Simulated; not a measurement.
## BH3ClOF3: geometry relaxation

System: BH3ClOF3.
Method: RKS PBE0-D4/def2-SVP.

The input holds or restrains some coordinates. It belongs to a series of runs on one base structure; here: pulled along the bonds that form and break, towards end B. Figures and captions count atoms from 1; the log counts them from 0 in places.

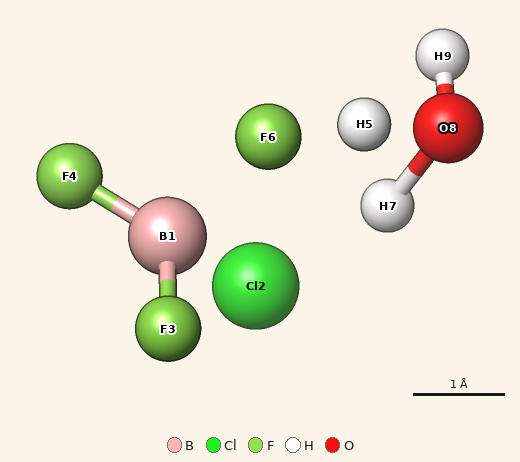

The input geometry (ball-and-stick view, seen at a tilt; atoms are numbered from 1 in the order of the input).

## The input
```yaml
crystal:
  periodic: [false, false, false]
  atoms:
    - { symbol: B, position_ang: [-0.9793, -0.2507, -1.1127] }
    - { symbol: Cl, position_ang: [1.1692, -0.0793, -1.3559] }
    - { symbol: F, position_ang: [-1.3377, -1.4759, -1.3692] }
    - { symbol: F, position_ang: [-1.5479, 0.781, -1.6695] }
    - { symbol: H, position_ang: [-0.0905, -0.0022, 1.2207] }
    - { symbol: F, position_ang: [-1.0889, -0.0366, 0.5481] }
    - { symbol: H, position_ang: [1.4646, -0.0466, 0.3717] }
    - { symbol: O, position_ang: [1.1229, 0.0923, 1.5854] }
    - { symbol: H, position_ang: [1.2875, 1.018, 1.7814] }
basis:
  gaussian: { orbitals: def2-SVP }
hamiltonian:
  xc: pbe0
  dispersion: d4
relax:
  f_tol: 0.15
  max_steps: 25
  restrain:
    - { distance: [0, 5], at: 1.41, k: 30.0 }
    - { distance: [4, 7], at: 0.97, k: 30.0 }
    - { distance: [6, 1], at: 1.33, k: 30.0 }
    - { distance: [0, 1], at: 3.16, k: 30.0 }
    - { distance: [4, 5], at: 2.18, k: 30.0 }
    - { distance: [6, 7], at: 2.27, k: 30.0 }
```

Machine: 2 threads of Arm Neoverse V1, 24 GiB of memory available, shared host.

Launched with:
```bash
dft run input.yaml --threads 2 --pin off --max-ram 3072MiB --backend cpu --events-out ev --progress --plain --runs-dir out
```

## What the program printed
```
The last accepted step is kept in [file] (removed where the run ends without a failure and the disk answers)
Engine: dft, aarch64-unknown-linux-gnu
Functional definition: PBE0
  parameter a = 0.25
  parameter kappa = 0.804
  parameter beta = 0.06672455060314922
  exchange = (1 - a)*pbe_x(kappa = kappa, mu = beta*pi^2/3) + a*exact_x
  correlation = pbe_c(beta = beta)
1075 factors; integrals over basis functions are off by at most 3.8e-4 eV
mean field evaluation 1: about -23417.8121 eV, gradient 5.4e1 eV
mean field evaluation 2: about -23412.7466 eV, gradient 7.7e1 eV
mean field evaluation 4: about -23422.3477 eV, gradient 2.3e0 eV
mean field evaluation 8: about -23422.4240 eV, gradient 2.3e-1 eV
mean field evaluation 16: about -23422.4241 eV, gradient 7.5e-5 eV
mean field -23422.42412043 eV, -860.7582101367 hartree, gradient 7.5e-5 eV, S^2 0.000000; 0 other end points of the search recorded, 0 dependent functions left out
the calculation of the forces begins
reference -23422.42414226 eV, -860.7582109388 hartree; 30, 30 occupied and 73, 73 virtual orbitals, 1075 factors
relax step   1: F+E_penalty+E_count = -23422.55362654 eV  Δ(F+E_penalty+E_count) = +0.000e0 eV  max|allowed force component| = 3.506e0 eV/Å  E_restraint = 49.17212067 eV  max|allowed force component, restraints' pulls added| = 3.898e1 eV/Å  Δτ_max = 0.0000 Å  (26 SCF iters, accepted)
  distance B 0 - F 5 = 1.6781 Å
  distance H 4 - O 7 = 1.2705 Å
  distance H 6 - Cl 1 = 1.7530 Å
  distance B 0 - Cl 1 = 2.1690 Å
  distance H 4 - F 5 = 1.2043 Å
  distance H 6 - O 7 = 1.2685 Å
these checks for a lower state are left out or cut short: starts, cluster_reference, orbital_swaps, neighbouring_geometries, increment
1075 factors; integrals over basis functions are off by at most 6.8e-4 eV
mean field -23422.58669410 eV, -860.7641846086 hartree, gradient 1.3e-5 eV, S^2 0.000000; 0 other end points of the search recorded, 0 dependent functions left out
[... from here on the field's lines of each further geometry are left out, up to the last ...]
relax step   2: F+E_penalty+E_count = -23422.71657410 eV  Δ(F+E_penalty+E_count) = -1.629e-1 eV  max|allowed force component| = 3.723e0 eV/Å  E_restraint = 21.68666287 eV  max|allowed force component, restraints' pulls added| = 2.647e1 eV/Å  Δτ_max = 0.1949 Å  (34 SCF iters, accepted)
relax step   3: F+E_penalty+E_count = -23423.42786200 eV  Δ(F+E_penalty+E_count) = -7.113e-1 eV  max|allowed force component| = 3.026e0 eV/Å  E_restraint = 5.29509825 eV  max|allowed force component, restraints' pulls added| = 1.164e1 eV/Å  Δτ_max = 0.1948 Å  (34 SCF iters, accepted)
relax step   4: F+E_penalty+E_count = -23423.38838155 eV  Δ(F+E_penalty+E_count) = +3.948e-2 eV  max|allowed force component| = 9.826e-1 eV/Å  E_restraint = 0.20612794 eV  max|allowed force component, restraints' pulls added| = 2.506e0 eV/Å  Δτ_max = 0.1922 Å  (29 SCF iters, accepted)
relax step   5: F+E_penalty+E_count = -23423.44818966 eV  Δ(F+E_penalty+E_count) = -5.981e-2 eV  max|allowed force component| = 1.152e0 eV/Å  E_restraint = 0.06089158 eV  max|allowed force component, restraints' pulls added| = 7.975e-1 eV/Å  Δτ_max = 0.2000 Å  (32 SCF iters, accepted)
relax step   6: F+E_penalty+E_count = -23423.47571525 eV  Δ(F+E_penalty+E_count) = -2.753e-2 eV  max|allowed force component| = 1.126e0 eV/Å  E_restraint = 0.05548177 eV  max|allowed force component, restraints' pulls added| = 4.889e-1 eV/Å  Δτ_max = 0.0940 Å  (29 SCF iters, accepted)
relax step   7: F+E_penalty+E_count = -23423.47246014 eV  Δ(F+E_penalty+E_count) = +3.255e-3 eV  max|allowed force component| = 1.519e0 eV/Å  E_restraint = 0.03803097 eV  max|allowed force component, restraints' pulls added| = 2.529e-1 eV/Å  Δτ_max = 0.1603 Å  (28 SCF iters, accepted)
relax step   8: F+E_penalty+E_count = -23423.48713210 eV  Δ(F+E_penalty+E_count) = -1.467e-2 eV  max|allowed force component| = 1.373e0 eV/Å  E_restraint = 0.04258060 eV  max|allowed force component, restraints' pulls added| = 6.476e-2 eV/Å  Δτ_max = 0.1053 Å  (27 SCF iters, accepted)
relax step   9: F+E_penalty+E_count = -23423.41566812 eV  Δ(F+E_penalty+E_count) = +7.146e-2 eV  max|allowed force component| = 1.543e0 eV/Å  E_restraint = 0.04812142 eV  max|allowed force component, restraints' pulls added| = 1.543e0 eV/Å  Δτ_max = 0.1890 Å  (34 SCF iters, rejected (line search))
relax step  10: F+E_penalty+E_count = -23423.48948019 eV  Δ(F+E_penalty+E_count) = -2.348e-3 eV  max|allowed force component| = 1.317e0 eV/Å  E_restraint = 0.04715028 eV  max|allowed force component, restraints' pulls added| = 3.373e-1 eV/Å  Δτ_max = 0.0927 Å  (28 SCF iters, rejected (line search))
the calculation of the forces begins
reference -23423.37365298 eV, -860.7931048141 hartree; 30, 30 occupied and 73, 73 virtual orbitals, 1075 factors
relax step  11: F+E_penalty+E_count = -23423.48703973 eV  Δ(F+E_penalty+E_count) = +9.237e-5 eV  max|allowed force component| = 1.379e0 eV/Å  E_restraint = 0.04171811 eV  max|allowed force component, restraints' pulls added| = 1.034e-1 eV/Å  Δτ_max = 0.0455 Å  (29 SCF iters, accepted)
  distance B 0 - F 5 = 1.3611 Å
  distance H 4 - O 7 = 0.9678 Å
  distance H 6 - Cl 1 = 1.3146 Å
  distance B 0 - Cl 1 = 3.1561 Å
  distance H 4 - F 5 = 2.1788 Å
  distance H 6 - O 7 = 2.2585 Å
1075 factors; integrals over basis functions are off by at most 1.4e-3 eV
mean field evaluation 96: about -23423.3005 eV, gradient 1.8e0 eV
```

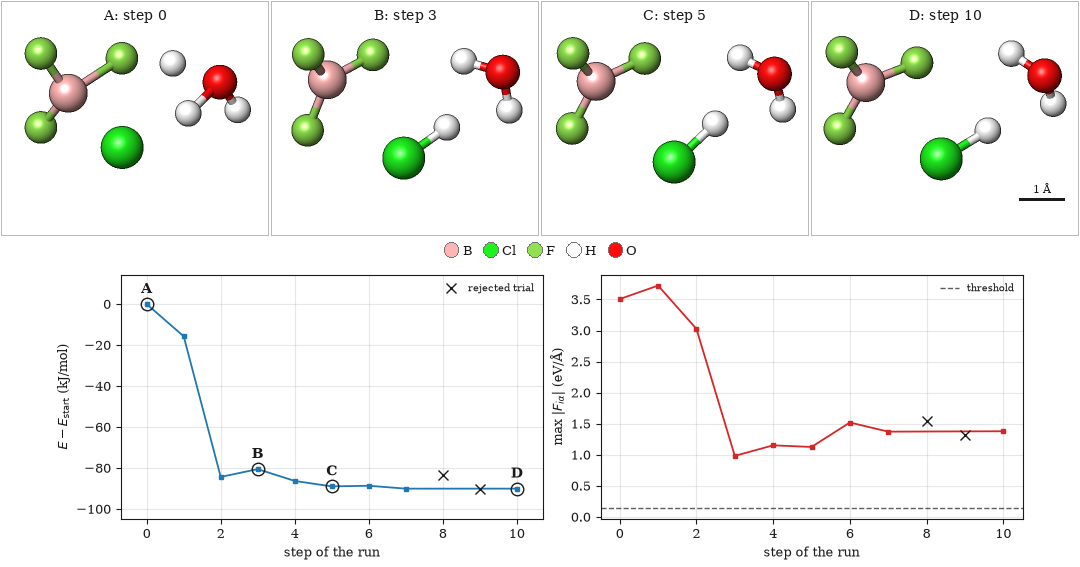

Frames of the restrained relaxation (ball-and-stick view, seen at a tilt) above the curves, on which the letters mark them (the first geometry is step 0 here and step 1 in the log).

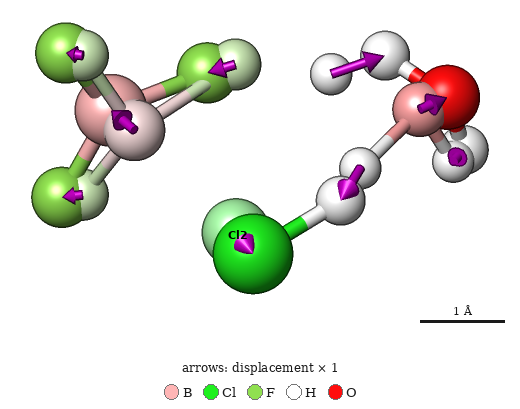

Start (faint) and end (solid) with the displacements as pink arrows, at true length (ball-and-stick view, seen at a tilt). The two geometries are laid on each other by the best rigid fit. H5 moves most after the best rigid fit: 0.68 Å. By element the largest moves are H 0.68 Å, Cl 0.51 Å, B 0.49 Å, O 0.40 Å, F 0.35 Å. Among the contacts that change: H7–O8 1.269 → 2.258 Å, Cl2–H7 1.753 → 1.315 Å, B1–F6 1.678 → 1.361 Å, H5–O8 1.271 → 0.968 Å. New bonds form: Cl2–H7 (1.75 → 1.31 Å), H5–O8 (1.27 → 0.97 Å). Among the angles that change: F3–B1–F6 107.3° → 119.0°. After 10 geometry steps the energy has fallen by 90.1 kJ/mol. The largest force component goes from 3.5 to 1.4 eV/Å. The line search rejected the trial steps at points 8, 9 (counted from 0) and went back. (Atoms are counted from 1 in the order of the input.)

```
mean field -23423.37362883 eV, -860.7931039268 hartree, gradient 8.1e-6 eV, S^2 0.000000; 1 other end points of the search recorded, 0 dependent functions left out
the calculation of the forces begins
reference -23423.37365298 eV, -860.7931048141 hartree; 30, 30 occupied and 73, 73 virtual orbitals, 1075 factors
Total energy: -23423.48706387 eV, -860.7972725875 hartree
Atom 0 at    -1.467923    -0.253001    -1.067476 Å, force     0.301993     0.200098     1.339503 eV/Å
Atom 1 at     1.656531    -0.133335    -1.497021 Å, force    -0.070727     0.010307     0.581017 eV/Å
Atom 2 at    -1.525395    -1.492761    -1.473911 Å, force     0.006956     0.066368     0.027884 eV/Å
Atom 3 at    -1.694989     0.746475    -1.875453 Å, force     0.014814    -0.006073     0.025202 eV/Å
Atom 4 at     0.240556    -0.065247     1.819806 Å, force     0.112807     0.024154    -0.008805 eV/Å
Atom 5 at    -1.275546    -0.001317     0.256270 Å, force    -0.180038    -0.253514    -1.378746 eV/Å
Atom 6 at     1.760584    -0.103282    -0.186934 Å, force    -0.145335     0.023651    -0.222838 eV/Å
Atom 7 at     1.166433     0.170038     1.974794 Å, force    -0.035276     0.020822    -0.363055 eV/Å
Atom 8 at     1.139649     1.132430     2.049925 Å, force    -0.005194    -0.085814    -0.000162 eV/Å
Dipole moment:    -0.222477     0.265653     0.282526 e Å
```

## Trajectory as extended XYZ (Å, eV, eV/Å), 11 frames, from step=1 to step=11
```
9
Properties=species:S:1:pos:R:3:forces:R:3 step=1 energy=-23422.55363
B    -0.9793   -0.2507   -1.1127    1.3228   0.4067   2.0033
Cl    1.1692   -0.0793   -1.3559   -1.2725  -0.1332   0.7964
F    -1.3377   -1.4759   -1.3692    0.0275  -0.3896  -0.0613
F    -1.5479    0.7810   -1.6695   -0.0322   0.3426  -0.1402
H    -0.0905   -0.0022    1.2207    1.5310   0.2417   0.0861
F    -1.0889   -0.0366    0.5481    0.5756  -0.2479  -1.4483
H     1.4646   -0.0466    0.3717   -0.9690   0.4452   2.2740
O     1.1229    0.0923    1.5854   -1.2245  -1.0526  -3.5059
H     1.2875    1.0180    1.7814    0.0412   0.3869  -0.0041
9
Properties=species:S:1:pos:R:3:forces:R:3 step=2 energy=-23422.71657
B    -1.1296   -0.2566   -1.0538   -0.3466   0.5586   3.7226
Cl    1.3602   -0.0641   -1.3205   -0.5025  -0.0756   1.9123
F    -1.3520   -1.4913   -1.3775    0.2757  -0.2991  -0.4390
F    -1.5642    0.7908   -1.6819    0.2240   0.2153  -0.5914
H     0.0392    0.0063    1.3020    2.9000   0.6380   1.3801
F    -1.1981   -0.0437    0.4588    0.5150  -0.4379  -2.8374
H     1.4911   -0.0649    0.1917   -0.4424   0.0606  -0.6983
O     1.0684    0.0960    1.6933   -2.2806  -0.9940  -2.5176
H     1.2849    1.0276    1.7880   -0.3426   0.3340   0.0687
9
Properties=species:S:1:pos:R:3:forces:R:3 step=3 energy=-23423.42786
B    -1.3036   -0.2621   -0.9960   -0.4765   0.2680   1.9314
Cl    1.5017   -0.0568   -1.3082   -0.1129   0.0079   0.1363
F    -1.3442   -1.4990   -1.3903    0.1185  -0.0998  -0.5579
F    -1.5582    0.7975   -1.6998    0.0820   0.0660  -0.8396
H     0.1875    0.0234    1.4185   -2.5224   0.0754  -0.9040
F    -1.3189   -0.0549    0.3503    0.3087  -0.2337  -0.7205
H     1.5483   -0.0784    0.0060    0.0154  -0.0952   0.1689
O     1.0101    0.0986    1.8303    3.0265   0.3608   0.7066
H     1.2772    1.0317    1.7891   -0.4393  -0.3494   0.0789
9
Properties=species:S:1:pos:R:3:forces:R:3 step=4 energy=-23423.38838
B    -1.4862   -0.2742   -1.0055    0.9075   0.4092   0.6499
Cl    1.6162   -0.0530   -1.3954   -0.0646   0.0528  -0.6781
F    -1.3383   -1.5031   -1.4435   -0.4105   0.5586  -0.0901
F    -1.5533    0.7971   -1.7685   -0.2901  -0.7332   0.0059
H     0.2175    0.0128    1.5898   -0.6765   0.0165  -0.1419
F    -1.4817   -0.0656    0.3215   -0.1435  -0.2330  -0.6196
H     1.6593   -0.0979   -0.1248    0.0355  -0.1027   0.9826
O     1.0650    0.1333    2.0112    0.8278   0.1507  -0.2517
H     1.3014    1.0507    1.8152   -0.1857  -0.1188   0.1429
9
Properties=species:S:1:pos:R:3:forces:R:3 step=5 energy=-23423.44819
B    -1.4266   -0.2830   -1.0623   -0.4202   0.3082   1.1524
Cl    1.6875    0.0556   -1.4193   -0.2506  -0.1723   0.4551
F    -1.4602   -1.5124   -1.5065    0.1858   0.2101  -0.0305
F    -1.6616    0.7538   -1.8260    0.1831  -0.2322  -0.0514
H     0.1945    0.0737    1.7789    0.3314   0.0062   0.1655
F    -1.3534   -0.0727    0.2746    0.2070  -0.2407  -1.1015
H     1.5672   -0.2476   -0.1506    0.1220   0.1885  -0.0728
O     1.1342    0.1455    2.0243   -0.3207   0.1535  -0.6151
H     1.3183    1.0872    1.8870   -0.0379  -0.2213   0.0984
9
Properties=species:S:1:pos:R:3:forces:R:3 step=6 energy=-23423.47572
B    -1.4610   -0.2803   -1.0601    0.1667   0.3332   1.1263
Cl    1.6573    0.0192   -1.4396   -0.1374  -0.1344   0.4606
F    -1.4501   -1.5084   -1.5094   -0.0191   0.2439  -0.0124
F    -1.6608    0.7614   -1.8279    0.0027  -0.2911  -0.0149
H     0.1877    0.0681    1.7934    0.2098  -0.0168   0.0728
F    -1.3599   -0.0688    0.2742   -0.0154  -0.2516  -1.1080
H     1.6598   -0.2320   -0.1540   -0.0208   0.1604  -0.0956
O     1.1314    0.1447    2.0074   -0.1448   0.2063  -0.5062
H     1.2956    1.0960    1.9162   -0.0417  -0.2499   0.0774
9
Properties=species:S:1:pos:R:3:forces:R:3 step=7 energy=-23423.47246
B    -1.4685   -0.2521   -1.0918    0.1512   0.4163   1.4758
Cl    1.6648   -0.1272   -1.4560   -0.1024  -0.0146   0.4632
F    -1.4354   -1.4733   -1.5454    0.0072   0.0309  -0.0625
F    -1.8205    0.7651   -1.8409    0.1653  -0.2529   0.1334
H     0.2237    0.0114    1.8331   -0.0487  -0.0349  -0.0252
F    -1.2638   -0.0408    0.2416   -0.1784  -0.2004  -1.5194
H     1.7191   -0.1880   -0.1478   -0.0984   0.0781  -0.1205
O     1.1585    0.1715    2.0099    0.1033  -0.0333  -0.3727
H     1.2220    1.1334    1.9974    0.0010   0.0109   0.0280
9
Properties=species:S:1:pos:R:3:forces:R:3 step=8 energy=-23423.48713
B    -1.4707   -0.2532   -1.0745    0.3471   0.2044   1.3556
Cl    1.6555   -0.1197   -1.4864   -0.0885  -0.0190   0.5321
F    -1.5065   -1.4900   -1.4900   -0.0094   0.0365   0.0203
F    -1.7217    0.7478   -1.8728    0.0061   0.0096   0.0141
H     0.2469   -0.0509    1.8145    0.0850   0.0279   0.0067
F    -1.2677   -0.0075    0.2488   -0.2012  -0.2455  -1.3726
H     1.7361   -0.1401   -0.1762   -0.1081   0.0721  -0.1780
O     1.1714    0.1755    1.9873   -0.0215  -0.0563  -0.3760
H     1.1565    1.1380    2.0493   -0.0095  -0.0299  -0.0023
9
Properties=species:S:1:pos:R:3:forces:R:3 step=9 energy=-23423.41567 accepted=F
B    -1.4715   -0.2502   -1.0355    0.3567   0.1060   0.7090
Cl    1.6411   -0.1631   -1.5485    0.0891   0.1442   1.2296
F    -1.6380   -1.5127   -1.3822    0.0505   0.6992   0.1700
F    -1.5390    0.7264   -1.9161   -0.0802  -0.4793   0.4344
H     0.2810   -0.1799    1.7752    0.6949   0.3758   0.1098
F    -1.2985    0.0506    0.2762   -0.2022  -0.3052  -1.3214
H     1.8302    0.0097   -0.2335   -0.3100  -0.1420  -0.8488
O     1.1815    0.1792    1.9279   -0.7940   1.1441  -0.1132
H     1.0131    1.1400    2.1365    0.1952  -1.5428  -0.3693
9
Properties=species:S:1:pos:R:3:forces:R:3 step=10 energy=-23423.48948 accepted=F
B    -1.4643   -0.2577   -1.0567    0.2787   0.1473   1.1387
Cl    1.6540   -0.0955   -1.5096   -0.0741  -0.0322   0.5150
F    -1.5653   -1.5055   -1.4435    0.0291   0.2509   0.0851
F    -1.6312    0.7359   -1.8892   -0.0076  -0.1027   0.0963
H     0.2423   -0.0830    1.8157    0.2440   0.0680   0.0110
F    -1.2847    0.0098    0.2632   -0.1648  -0.2752  -1.3173
H     1.7620   -0.1057   -0.2022   -0.1345   0.0637  -0.1514
O     1.1682    0.1702    1.9584   -0.1812   0.1086  -0.3423
H     1.1189    1.1316    2.0638    0.0104  -0.2284  -0.0351
9
Properties=species:S:1:pos:R:3:forces:R:3 step=11 energy=-23423.48704
B    -1.4679   -0.2530   -1.0675    0.3020   0.2001   1.3395
Cl    1.6565   -0.1333   -1.4970   -0.0707   0.0103   0.5810
F    -1.5254   -1.4928   -1.4739    0.0070   0.0664   0.0279
F    -1.6950    0.7465   -1.8755    0.0148  -0.0061   0.0252
H     0.2406   -0.0652    1.8198    0.1128   0.0242  -0.0088
F    -1.2755   -0.0013    0.2563   -0.1800  -0.2535  -1.3787
H     1.7606   -0.1033   -0.1869   -0.1453   0.0237  -0.2228
O     1.1664    0.1700    1.9748   -0.0353   0.0208  -0.3631
H     1.1396    1.1324    2.0499   -0.0052  -0.0858  -0.0002
```

## Key numbers

| quantity | value |
| --- | --- |
| outcome | converged under the restraints of the input |
| total energy | −23423.4871 eV |
| mean-field energy | −23423.3737 eV |
| largest force (length of the vector) at the end, held atoms and coordinates included | 1.413 eV/Å |
| wall time | 30 s (CPU time 58 s) |
| peak memory | 0.22 GiB |
